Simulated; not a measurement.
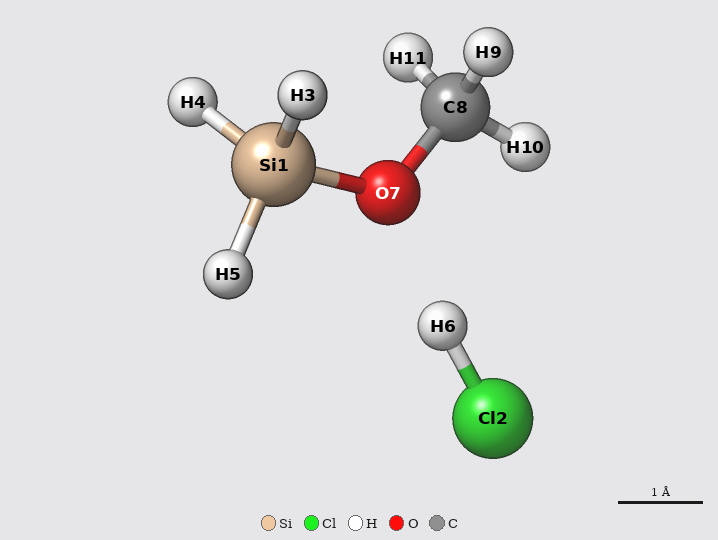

Atoms carry their numbers in the input. Computed geometry: PBE0-D4/def2-TZVP optimisation.

**Describe the coordination of atom 7.**

O7 has 2 neighbours (Si1 at 1.66, C8 at 1.42 Å); the arrangement is bent.

**What is the geometry at C8?**

C8 has 4 neighbours (O7 at 1.42, H9 at 1.09, H10 at 1.09, H11 at 1.09 Å); the arrangement is tetrahedral.

**What is the geometry at Si1?**

Si1 has 4 neighbours (H3 at 1.49, H4 at 1.49, H5 at 1.48, O7 at 1.66 Å); the arrangement is tetrahedral.

Timing: a run of the PBE0-D4/def2-TZVP calculation behind this (11 atoms in its input) took 76 s of wall time on 4 threads of Arm Neoverse V2. The host was shared with other jobs. The program was a development build.
